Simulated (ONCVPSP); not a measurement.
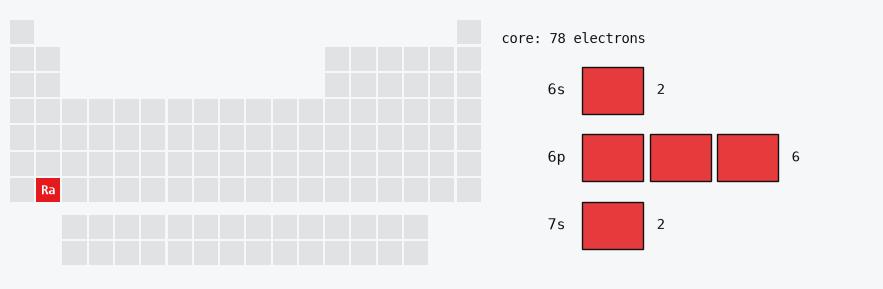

Left, the place of radium in the periodic table; right, the valence shells of the reference configuration: a box for each of the 2l + 1 orbitals, shaded by the share of the shell that is filled, with the electron count at the right. The shells are those of the unaltered input.

Run report: Ra, pseudopotential generation

- system: radium (Ra, Z = 88), core [Xe] 4f14 5d10, reference valence 6s2 6p6 7s2, valence charge 10. (This line and the method describe the unaltered input from which the odd one was made.)
- method: ONCV potential, PBE, scalar-relativistic, made with ONCVPSP 4.0.1

**The input**
```
# ATOM AND REFERENCE CONFIGURATION
# atsym  z   nc   nv     iexc    psfile
  Ra 88.00   13    3        4      upf
#
#   n    l    f
    1    0    2.00
    2    0    2.00
    2    1    6.00
    3    0    2.00
    3    1    6.00
    3    2   10.00
    4    0    2.00
    4    1    6.00
    4    2   10.00
    4    3   14.00
    5    0    2.00
    5    1    6.00
    5    2   10.00
    6    0    2.00
    6    1    6.00
    7    0    2.00
#
# PSEUDOPOTENTIAL AND OPTIMIZATION
# lmax
    2
#
#   l,   rc,      ep,       ncon, nbas, qcut
    0    2.70    0.00    4    8    3.60
    1    2.00    0.00    4    8    4.40
    2    5.90    0.03    3    6    5.50
#
# LOCAL POTENTIAL
# lloc, lpopt,  rc(5),   dvloc0
    2    5    2.00    0.00
#
# VANDERBILT-KLEINMAN-BYLANDER PROJECTORs
# l, nproj, debl
    0    2    2.90
    1    2    3.70
    2    0    2.40
#
# MODEL CORE CHARGE
# icmod, fcfact, rcfact
    3    5.50    1.65
#
# LOG DERIVATIVE ANALYSIS
# epsh1, epsh2, depsh
   -3.00    5.00    0.02
#
# OUTPUT GRID
# rlmax, drl
    6.00    0.01
#
# TEST CONFIGURATIONS
# ncnf
    4
# nvcnf
#   n    l    f
    3
    6    0    2.00
    6    1    6.00
    7    0    1.00
#
    3
    6    0    2.00
    6    1    6.00
    7    0    0.00
#
    3
    6    0    2.00
    6    1    6.00
    7    0    1.50
#
    4
    6    0    2.00
    6    1    6.00
    7    0    0.00
    7    1    2.00
#
```

Hardware: 1 CPU thread, shared host.

Command:
```bash
oncvpsp.x < Ra.dat > Ra.out
```

**Log (extracts)**
```
ONCVPSP  (Optimized Norm-Conservinng Vanderbilt PSeudopotential)
scalar-relativistic version 4.0.1

ONCVPSP  (Optimized Norm-Conservinng Vanderbilt PSeudopotential)
scalar-relativistic version 4.0.1 03/01/2019

While it is not required under the terms of the GNU GPL, it is
suggested that you cite D. R. Hamann, Phys. Rev. B 88, 085117 (2013)
in any publication utilizing these pseudopotentials.

test_data: rc < rc(lloc) for l = 0.  Not allowed.
test_data: rc < rc(lloc) for l = 1.  Not allowed.
ERROR: test_data found   2 ERROR; stopping
```

**Outcome**

```
quantity                   value
 outcome  refused by the program
```

**Diagnosis**

One thing in this input was made wrong on purpose: rc of l = 2 set to 5.90 bohr. The generator stopped with the message “test_data: rc < rc(lloc) for l = 0. Not allowed.”. In words: the input breaks a rule of the program: no channel may have a smaller radius than the local channel.

The ONCVPSP run behind this lasted 0.01 s of wall time on one thread (processor not recorded).
